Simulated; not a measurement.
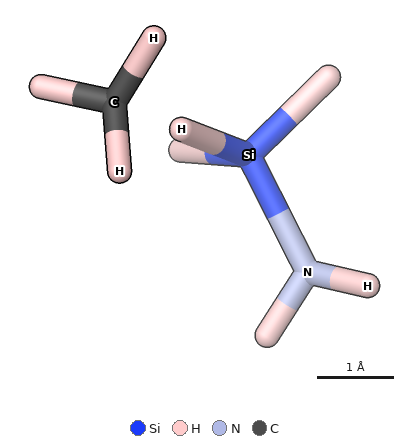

Figure 1. The starting structure (stick view, seen at a tilt).

**Run report: CH$_{8}$NSi, molecular dynamics (part 1 of 3)**

- system: CH$_{8}$NSi, multiplicity 2
- method: UKS B3LYP/def2-mTZVP

It belongs to a series of runs on one base structure; here: dynamics from the highest image of the converged band.

### The input
```yaml
crystal:
  periodic: [false, false, false]
  atoms:
    - { symbol: Si, position_ang: [0.067099, 6.1e-05, 0.004245] }
    - { symbol: H, position_ang: [0.0364, -0.000168, 1.628274] }
    - { symbol: "N", position_ang: [1.629506, 0.000339, -0.75173] }
    - { symbol: H, position_ang: [2.205239, -0.830589, -0.73844] }
    - { symbol: H, position_ang: [2.205529, 0.831048, -0.737422] }
    - { symbol: H, position_ang: [-0.649971, 1.220459, -0.451925] }
    - { symbol: H, position_ang: [-0.649597, -1.220362, -0.452431] }
    - { symbol: C, position_ang: [-0.013631, -0.000218, 3.245045] }
    - { symbol: H, position_ang: [-0.593178, -0.890887, 3.456302] }
    - { symbol: H, position_ang: [1.038809, -0.052171, 3.497386] }
    - { symbol: H, position_ang: [-0.503207, 0.94239, 3.458598] }
magnetization:
  spin_polarized: true
  initial_magnetization: 1
basis:
  gaussian: { orbitals: def2-mTZVP }
hamiltonian:
  xc: b3lyp
md:
  timestep: 0.5
  n_steps: 200
  ensemble: nve
  temperature: 100.0
  initial_velocities: maxwell_boltzmann
  seed: 6506
```

Hardware: 2 threads of AMD EPYC (Zen 3), 192 GiB of memory available, shared host.

Launched with:
```bash
dft run input.yaml --threads 2 --pin off --max-ram 3072MiB --backend cpu --events-out ev --progress --plain --runs-dir out
```

### Output
```
Engine: dft, x86_64-unknown-linux-gnu
Functional definition: B3LYP
  parameter a0 = 0.2
  parameter ax = 0.72
  parameter ac = 0.81
  exchange = (1 - a0 - ax)*slater_x + ax*b88_x + a0*exact_x
  correlation = (1 - ac)*vwn_rpa_c + ac*lyp_c
858 factors; integrals over basis functions are off by at most 6.0e-4 eV
mean field evaluation 1: about -10522.9049 eV, gradient 5.4e1 eV
mean field evaluation 2: about -10506.2539 eV, gradient 7.5e1 eV
mean field evaluation 4: about -10534.6518 eV, gradient 6.2e0 eV
mean field evaluation 8: about -10534.8746 eV, gradient 9.4e-2 eV
mean field evaluation 16: about -10534.8747 eV, gradient 8.2e-5 eV
mean field -10534.87470722 eV, -387.1495046957 hartree, gradient 8.2e-5 eV, S^2 0.756620; 0 other end points of the search recorded, 0 dependent functions left out
the calculation of the forces begins
reference -10534.87499688 eV, -387.1495153405 hartree; 18, 17 occupied and 66, 67 virtual orbitals, 858 factors
md step     0: t =     0.00 fs  T =   100.0 K  F+E_penalty+E_count = -10534.87470722 eV  E_kin = 0.116334 eV  conserved = -10534.75837322 eV  (27 SCF iters)
these checks for a lower state are left out or cut short: starts, cluster_reference, orbital_swaps, neighbouring_geometries, increment
858 factors; integrals over basis functions are off by at most 6.0e-4 eV
mean field -10534.87233837 eV, -387.1494176420 hartree, gradient 9.6e-6 eV, S^2 0.756613; 0 other end points of the search recorded, 0 dependent functions left out
the calculation of the forces begins
reference -10534.87262806 eV, -387.1494282880 hartree; 18, 17 occupied and 66, 67 virtual orbitals, 858 factors
md step     1: t =     0.50 fs  T =    98.0 K  F+E_penalty+E_count = -10534.87233837 eV  E_kin = 0.114014 eV  conserved = -10534.75832428 eV  (26 SCF iters)
[... from here on the SCF iterations and repeated set-up lines of each step are left out, up to the last step ...]
md step     2: t =     1.00 fs  T =    92.6 K  F+E_penalty+E_count = -10534.86594901 eV  E_kin = 0.107740 eV  conserved = -10534.75820948 eV  (26 SCF iters)
md step     3: t =     1.50 fs  T =    85.3 K  F+E_penalty+E_count = -10534.85732207 eV  E_kin = 0.099250 eV  conserved = -10534.75807211 eV  (25 SCF iters)
md step     4: t =     2.00 fs  T =    77.9 K  F+E_penalty+E_count = -10534.84861130 eV  E_kin = 0.090655 eV  conserved = -10534.75795643 eV  (26 SCF iters)
md step     5: t =     2.50 fs  T =    72.0 K  F+E_penalty+E_count = -10534.84163977 eV  E_kin = 0.083745 eV  conserved = -10534.75789513 eV  (25 SCF iters)
md step     6: t =     3.00 fs  T =    68.3 K  F+E_penalty+E_count = -10534.83737739 eV  E_kin = 0.079475 eV  conserved = -10534.75790220 eV  (25 SCF iters)
md step     7: t =     3.50 fs  T =    66.8 K  F+E_penalty+E_count = -10534.83571888 eV  E_kin = 0.077749 eV  conserved = -10534.75796999 eV  (26 SCF iters)
md step     8: t =     4.00 fs  T =    66.7 K  F+E_penalty+E_count = -10534.83561087 eV  E_kin = 0.077541 eV  conserved = -10534.75807014 eV  (26 SCF iters)
md step     9: t =     4.50 fs  T =    66.5 K  F+E_penalty+E_count = -10534.83550533 eV  E_kin = 0.077345 eV  conserved = -10534.75816068 eV  (26 SCF iters)
md step    10: t =     5.00 fs  T =    65.2 K  F+E_penalty+E_count = -10534.83401939 eV  E_kin = 0.075819 eV  conserved = -10534.75820024 eV  (26 SCF iters)
md step    11: t =     5.50 fs  T =    62.2 K  F+E_penalty+E_count = -10534.83057182 eV  E_kin = 0.072405 eV  conserved = -10534.75816730 eV  (26 SCF iters)
md step    12: t =     6.00 fs  T =    58.1 K  F+E_penalty+E_count = -10534.82569732 eV  E_kin = 0.067621 eV  conserved = -10534.75807599 eV  (25 SCF iters)
md step    13: t =     6.50 fs  T =    54.0 K  F+E_penalty+E_count = -10534.82081185 eV  E_kin = 0.062837 eV  conserved = -10534.75797438 eV  (25 SCF iters)
md step    14: t =     7.00 fs  T =    51.2 K  F+E_penalty+E_count = -10534.81747010 eV  E_kin = 0.059550 eV  conserved = -10534.75791980 eV  (26 SCF iters)
md step    15: t =     7.50 fs  T =    50.3 K  F+E_penalty+E_count = -10534.81649689 eV  E_kin = 0.058553 eV  conserved = -10534.75794343 eV  (26 SCF iters)
md step    16: t =     8.00 fs  T =    51.1 K  F+E_penalty+E_count = -10534.81751749 eV  E_kin = 0.059487 eV  conserved = -10534.75803069 eV  (25 SCF iters)
md step    17: t =     8.50 fs  T =    52.5 K  F+E_penalty+E_count = -10534.81917688 eV  E_kin = 0.061044 eV  conserved = -10534.75813259 eV  (25 SCF iters)
md step    18: t =     9.00 fs  T =    53.0 K  F+E_penalty+E_count = -10534.81988345 eV  E_kin = 0.061686 eV  conserved = -10534.75819719 eV  (26 SCF iters)
md step    19: t =     9.50 fs  T =    51.9 K  F+E_penalty+E_count = -10534.81860993 eV  E_kin = 0.060413 eV  conserved = -10534.75819666 eV  (25 SCF iters)
md step    20: t =    10.00 fs  T =    49.2 K  F+E_penalty+E_count = -10534.81533644 eV  E_kin = 0.057201 eV  conserved = -10534.75813543 eV  (26 SCF iters)
md step    21: t =    10.50 fs  T =    45.5 K  F+E_penalty+E_count = -10534.81099837 eV  E_kin = 0.052957 eV  conserved = -10534.75804146 eV  (29 SCF iters)
md step    22: t =    11.00 fs  T =    42.2 K  F+E_penalty+E_count = -10534.80705848 eV  E_kin = 0.049107 eV  conserved = -10534.75795146 eV  (26 SCF iters)
md step    23: t =    11.50 fs  T =    40.4 K  F+E_penalty+E_count = -10534.80492931 eV  E_kin = 0.047031 eV  conserved = -10534.75789792 eV  (26 SCF iters)
md step    24: t =    12.00 fs  T =    40.9 K  F+E_penalty+E_count = -10534.80545550 eV  E_kin = 0.047555 eV  conserved = -10534.75790038 eV  (26 SCF iters)
md step    25: t =    12.50 fs  T =    43.5 K  F+E_penalty+E_count = -10534.80860130 eV  E_kin = 0.050641 eV  conserved = -10534.75796064 eV  (25 SCF iters)
md step    26: t =    13.00 fs  T =    47.6 K  F+E_penalty+E_count = -10534.81342479 eV  E_kin = 0.055363 eV  conserved = -10534.75806135 eV  (25 SCF iters)
md step    27: t =    13.50 fs  T =    51.7 K  F+E_penalty+E_count = -10534.81835854 eV  E_kin = 0.060189 eV  conserved = -10534.75816914 eV  (26 SCF iters)
md step    28: t =    14.00 fs  T =    54.6 K  F+E_penalty+E_count = -10534.82173992 eV  E_kin = 0.063496 eV  conserved = -10534.75824405 eV  (25 SCF iters)
md step    29: t =    14.50 fs  T =    55.2 K  F+E_penalty+E_count = -10534.82243332 eV  E_kin = 0.064178 eV  conserved = -10534.75825556 eV  (26 SCF iters)
md step    30: t =    15.00 fs  T =    53.4 K  F+E_penalty+E_count = -10534.82029260 eV  E_kin = 0.062093 eV  conserved = -10534.75819960 eV  (26 SCF iters)
md step    31: t =    15.50 fs  T =    49.9 K  F+E_penalty+E_count = -10534.81620803 eV  E_kin = 0.058103 eV  conserved = -10534.75810547 eV  (26 SCF iters)
md step    32: t =    16.00 fs  T =    46.1 K  F+E_penalty+E_count = -10534.81164835 eV  E_kin = 0.053626 eV  conserved = -10534.75802219 eV  (26 SCF iters)
md step    33: t =    16.50 fs  T =    42.9 K  F+E_penalty+E_count = -10534.80791197 eV  E_kin = 0.049923 eV  conserved = -10534.75798911 eV  (26 SCF iters)
md step    34: t =    17.00 fs  T =    40.8 K  F+E_penalty+E_count = -10534.80552969 eV  E_kin = 0.047518 eV  conserved = -10534.75801124 eV  (26 SCF iters)
md step    35: t =    17.50 fs  T =    39.6 K  F+E_penalty+E_count = -10534.80418150 eV  E_kin = 0.046122 eV  conserved = -10534.75805992 eV  (26 SCF iters)
md step    36: t =    18.00 fs  T =    38.7 K  F+E_penalty+E_count = -10534.80312139 eV  E_kin = 0.045025 eV  conserved = -10534.75809660 eV  (26 SCF iters)
md step    37: t =    18.50 fs  T =    37.5 K  F+E_penalty+E_count = -10534.80176314 eV  E_kin = 0.043665 eV  conserved = -10534.75809834 eV  (25 SCF iters)
md step    38: t =    19.00 fs  T =    36.1 K  F+E_penalty+E_count = -10534.80004472 eV  E_kin = 0.041978 eV  conserved = -10534.75806678 eV  (26 SCF iters)
md step    39: t =    19.50 fs  T =    34.7 K  F+E_penalty+E_count = -10534.79842211 eV  E_kin = 0.040401 eV  conserved = -10534.75802063 eV  (24 SCF iters)
md step    40: t =    20.00 fs  T =    34.0 K  F+E_penalty+E_count = -10534.79759178 eV  E_kin = 0.039609 eV  conserved = -10534.75798245 eV  (25 SCF iters)
md step    41: t =    20.50 fs  T =    34.5 K  F+E_penalty+E_count = -10534.79813773 eV  E_kin = 0.040168 eV  conserved = -10534.75796936 eV  (25 SCF iters)
md step    42: t =    21.00 fs  T =    36.3 K  F+E_penalty+E_count = -10534.80025387 eV  E_kin = 0.042265 eV  conserved = -10534.75798935 eV  (25 SCF iters)
md step    43: t =    21.50 fs  T =    39.2 K  F+E_penalty+E_count = -10534.80361226 eV  E_kin = 0.045572 eV  conserved = -10534.75804026 eV  (25 SCF iters)
md step    44: t =    22.00 fs  T =    42.4 K  F+E_penalty+E_count = -10534.80739913 eV  E_kin = 0.049290 eV  conserved = -10534.75810938 eV  (27 SCF iters)
md step    45: t =    22.50 fs  T =    45.0 K  F+E_penalty+E_count = -10534.81052387 eV  E_kin = 0.052350 eV  conserved = -10534.75817432 eV  (26 SCF iters)
md step    46: t =    23.00 fs  T =    46.2 K  F+E_penalty+E_count = -10534.81198112 eV  E_kin = 0.053774 eV  conserved = -10534.75820752 eV  (26 SCF iters)
md step    47: t =    23.50 fs  T =    45.6 K  F+E_penalty+E_count = -10534.81128301 eV  E_kin = 0.053096 eV  conserved = -10534.75818714 eV  (25 SCF iters)
md step    48: t =    24.00 fs  T =    43.6 K  F+E_penalty+E_count = -10534.80878591 eV  E_kin = 0.050674 eV  conserved = -10534.75811179 eV  (25 SCF iters)
md step    49: t =    24.50 fs  T =    41.0 K  F+E_penalty+E_count = -10534.80569105 eV  E_kin = 0.047682 eV  conserved = -10534.75800939 eV  (26 SCF iters)
md step    50: t =    25.00 fs  T =    39.3 K  F+E_penalty+E_count = -10534.80360010 eV  E_kin = 0.045672 eV  conserved = -10534.75792828 eV  (26 SCF iters)
md step    51: t =    25.50 fs  T =    39.4 K  F+E_penalty+E_count = -10534.80377299 eV  E_kin = 0.045863 eV  conserved = -10534.75791018 eV  (26 SCF iters)
md step    52: t =    26.00 fs  T =    41.7 K  F+E_penalty+E_count = -10534.80649926 eV  E_kin = 0.048538 eV  conserved = -10534.75796174 eV  (26 SCF iters)
md step    53: t =    26.50 fs  T =    45.5 K  F+E_penalty+E_count = -10534.81099635 eV  E_kin = 0.052946 eV  conserved = -10534.75804992 eV  (26 SCF iters)
md step    54: t =    27.00 fs  T =    49.7 K  F+E_penalty+E_count = -10534.81590609 eV  E_kin = 0.057781 eV  conserved = -10534.75812484 eV  (26 SCF iters)
md step    55: t =    27.50 fs  T =    53.2 K  F+E_penalty+E_count = -10534.82005027 eV  E_kin = 0.061898 eV  conserved = -10534.75815179 eV  (26 SCF iters)
md step    56: t =    28.00 fs  T =    55.7 K  F+E_penalty+E_count = -10534.82297011 eV  E_kin = 0.064842 eV  conserved = -10534.75812787 eV  (25 SCF iters)
md step    57: t =    28.50 fs  T =    57.5 K  F+E_penalty+E_count = -10534.82499021 eV  E_kin = 0.066914 eV  conserved = -10534.75807641 eV  (26 SCF iters)
md step    58: t =    29.00 fs  T =    59.2 K  F+E_penalty+E_count = -10534.82687573 eV  E_kin = 0.068846 eV  conserved = -10534.75802939 eV  (26 SCF iters)
md step    59: t =    29.50 fs  T =    61.3 K  F+E_penalty+E_count = -10534.82934241 eV  E_kin = 0.071331 eV  conserved = -10534.75801120 eV  (26 SCF iters)
md step    60: t =    30.00 fs  T =    64.2 K  F+E_penalty+E_count = -10534.83267038 eV  E_kin = 0.074640 eV  conserved = -10534.75803088 eV  (26 SCF iters)
md step    61: t =    30.50 fs  T =    67.5 K  F+E_penalty+E_count = -10534.83655200 eV  E_kin = 0.078470 eV  conserved = -10534.75808219 eV  (26 SCF iters)
md step    62: t =    31.00 fs  T =    70.5 K  F+E_penalty+E_count = -10534.84018450 eV  E_kin = 0.082037 eV  conserved = -10534.75814738 eV  (25 SCF iters)
md step    63: t =    31.50 fs  T =    72.5 K  F+E_penalty+E_count = -10534.84255162 eV  E_kin = 0.084350 eV  conserved = -10534.75820205 eV  (26 SCF iters)
md step    64: t =    32.00 fs  T =    72.7 K  F+E_penalty+E_count = -10534.84281419 eV  E_kin = 0.084593 eV  conserved = -10534.75822100 eV  (25 SCF iters)
md step    65: t =    32.50 fs  T =    70.9 K  F+E_penalty+E_count = -10534.84070793 eV  E_kin = 0.082521 eV  conserved = -10534.75818682 eV  (27 SCF iters)
md step    66: t =    33.00 fs  T =    67.7 K  F+E_penalty+E_count = -10534.83680678 eV  E_kin = 0.078706 eV  conserved = -10534.75810075 eV  (25 SCF iters)
md step    67: t =    33.50 fs  T =    64.0 K  F+E_penalty+E_count = -10534.83248536 eV  E_kin = 0.074495 eV  conserved = -10534.75799003 eV  (25 SCF iters)
md step    68: t =    34.00 fs  T =    61.5 K  F+E_penalty+E_count = -10534.82948096 eV  E_kin = 0.071579 eV  conserved = -10534.75790201 eV  (26 SCF iters)
md step    69: t =    34.50 fs  T =    61.3 K  F+E_penalty+E_count = -10534.82916007 eV  E_kin = 0.071279 eV  conserved = -10534.75788146 eV  (26 SCF iters)
md step    70: t =    35.00 fs  T =    63.5 K  F+E_penalty+E_count = -10534.83183840 eV  E_kin = 0.073896 eV  conserved = -10534.75794269 eV  (26 SCF iters)
md step    71: t =    35.50 fs  T =    67.5 K  F+E_penalty+E_count = -10534.83656730 eV  E_kin = 0.078509 eV  conserved = -10534.75805814 eV  (26 SCF iters)
md step    72: t =    36.00 fs  T =    71.7 K  F+E_penalty+E_count = -10534.84155291 eV  E_kin = 0.083379 eV  conserved = -10534.75817401 eV  (26 SCF iters)
md step    73: t =    36.50 fs  T =    74.6 K  F+E_penalty+E_count = -10534.84497563 eV  E_kin = 0.086735 eV  conserved = -10534.75824110 eV  (26 SCF iters)
md step    74: t =    37.00 fs  T =    75.2 K  F+E_penalty+E_count = -10534.84575179 eV  E_kin = 0.087514 eV  conserved = -10534.75823798 eV  (26 SCF iters)
md step    75: t =    37.50 fs  T =    73.7 K  F+E_penalty+E_count = -10534.84388050 eV  E_kin = 0.085706 eV  conserved = -10534.75817481 eV  (26 SCF iters)
md step    76: t =    38.00 fs  T =    70.7 K  F+E_penalty+E_count = -10534.84030307 eV  E_kin = 0.082221 eV  conserved = -10534.75808218 eV  (27 SCF iters)
md step    77: t =    38.50 fs  T =    67.4 K  F+E_penalty+E_count = -10534.83643562 eV  E_kin = 0.078440 eV  conserved = -10534.75799572 eV  (26 SCF iters)
md step    78: t =    39.00 fs  T =    65.0 K  F+E_penalty+E_count = -10534.83361159 eV  E_kin = 0.075668 eV  conserved = -10534.75794387 eV  (25 SCF iters)
md step    79: t =    39.50 fs  T =    64.2 K  F+E_penalty+E_count = -10534.83263099 eV  E_kin = 0.074690 eV  conserved = -10534.75794066 eV  (26 SCF iters)
md step    80: t =    40.00 fs  T =    64.9 K  F+E_penalty+E_count = -10534.83353707 eV  E_kin = 0.075554 eV  conserved = -10534.75798294 eV  (26 SCF iters)
md step    81: t =    40.50 fs  T =    66.7 K  F+E_penalty+E_count = -10534.83566842 eV  E_kin = 0.077617 eV  conserved = -10534.75805127 eV  (26 SCF iters)
md step    82: t =    41.00 fs  T =    68.6 K  F+E_penalty+E_count = -10534.83796920 eV  E_kin = 0.079854 eV  conserved = -10534.75811532 eV  (26 SCF iters)
md step    83: t =    41.50 fs  T =    69.9 K  F+E_penalty+E_count = -10534.83946635 eV  E_kin = 0.081322 eV  conserved = -10534.75814425 eV  (25 SCF iters)
md step    84: t =    42.00 fs  T =    70.2 K  F+E_penalty+E_count = -10534.83974546 eV  E_kin = 0.081625 eV  conserved = -10534.75812072 eV  (26 SCF iters)
md step    85: t =    42.50 fs  T =    69.8 K  F+E_penalty+E_count = -10534.83920656 eV  E_kin = 0.081153 eV  conserved = -10534.75805319 eV  (26 SCF iters)
md step    86: t =    43.00 fs  T =    69.6 K  F+E_penalty+E_count = -10534.83891904 eV  E_kin = 0.080942 eV  conserved = -10534.75797706 eV  (28 SCF iters)
md step    87: t =    43.50 fs  T =    70.6 K  F+E_penalty+E_count = -10534.84006992 eV  E_kin = 0.082131 eV  conserved = -10534.75793858 eV  (26 SCF iters)
md step    88: t =    44.00 fs  T =    73.3 K  F+E_penalty+E_count = -10534.84325828 eV  E_kin = 0.085291 eV  conserved = -10534.75796741 eV  (27 SCF iters)
md step    89: t =    44.50 fs  T =    77.4 K  F+E_penalty+E_count = -10534.84804756 eV  E_kin = 0.089991 eV  conserved = -10534.75805676 eV  (27 SCF iters)
md step    90: t =    45.00 fs  T =    81.6 K  F+E_penalty+E_count = -10534.85306874 eV  E_kin = 0.094902 eV  conserved = -10534.75816708 eV  (26 SCF iters)
md step    91: t =    45.50 fs  T =    84.6 K  F+E_penalty+E_count = -10534.85661895 eV  E_kin = 0.098369 eV  conserved = -10534.75825041 eV  (26 SCF iters)
md step    92: t =    46.00 fs  T =    85.2 K  F+E_penalty+E_count = -10534.85739855 eV  E_kin = 0.099123 eV  conserved = -10534.75827532 eV  (27 SCF iters)
md step    93: t =    46.50 fs  T =    83.2 K  F+E_penalty+E_count = -10534.85500769 eV  E_kin = 0.096771 eV  conserved = -10534.75823717 eV  (26 SCF iters)
md step    94: t =    47.00 fs  T =    79.0 K  F+E_penalty+E_count = -10534.85003430 eV  E_kin = 0.091881 eV  conserved = -10534.75815321 eV  (26 SCF iters)
md step    95: t =    47.50 fs  T =    73.7 K  F+E_penalty+E_count = -10534.84379468 eV  E_kin = 0.085743 eV  conserved = -10534.75805164 eV  (26 SCF iters)
md step    96: t =    48.00 fs  T =    68.7 K  F+E_penalty+E_count = -10534.83788999 eV  E_kin = 0.079928 eV  conserved = -10534.75796229 eV  (25 SCF iters)
md step    97: t =    48.50 fs  T =    65.2 K  F+E_penalty+E_count = -10534.83373029 eV  E_kin = 0.075820 eV  conserved = -10534.75790998 eV  (26 SCF iters)
md step    98: t =    49.00 fs  T =    63.8 K  F+E_penalty+E_count = -10534.83213811 eV  E_kin = 0.074229 eV  conserved = -10534.75790915 eV  (25 SCF iters)
md step    99: t =    49.50 fs  T =    64.6 K  F+E_penalty+E_count = -10534.83312394 eV  E_kin = 0.075165 eV  conserved = -10534.75795885 eV  (25 SCF iters)
md step   100: t =    50.00 fs  T =    66.9 K  F+E_penalty+E_count = -10534.83591065 eV  E_kin = 0.077870 eV  conserved = -10534.75804020 eV  (26 SCF iters)
md step   101: t =    50.50 fs  T =    69.7 K  F+E_penalty+E_count = -10534.83923612 eV  E_kin = 0.081115 eV  conserved = -10534.75812079 eV  (25 SCF iters)
md step   102: t =    51.00 fs  T =    71.9 K  F+E_penalty+E_count = -10534.84186051 eV  E_kin = 0.083694 eV  conserved = -10534.75816660 eV  (25 SCF iters)
md step   103: t =    51.50 fs  T =    73.0 K  F+E_penalty+E_count = -10534.84308572 eV  E_kin = 0.084927 eV  conserved = -10534.75815892 eV  (26 SCF iters)
md step   104: t =    52.00 fs  T =    73.0 K  F+E_penalty+E_count = -10534.84303289 eV  E_kin = 0.084927 eV  conserved = -10534.75810635 eV  (25 SCF iters)
md step   105: t =    52.50 fs  T =    72.6 K  F+E_penalty+E_count = -10534.84250444 eV  E_kin = 0.084463 eV  conserved = -10534.75804157 eV  (25 SCF iters)
md step   106: t =    53.00 fs  T =    72.6 K  F+E_penalty+E_count = -10534.84248518 eV  E_kin = 0.084483 eV  conserved = -10534.75800211 eV  (26 SCF iters)
```

Timing: the B3LYP/def2-mTZVP dynamics run behind this (11 atoms in its input) took 7.4 min (wall time) on 2 threads of AMD EPYC 7R43 (Zen 3). The machine was shared, so the time is rough. The program was a development build.
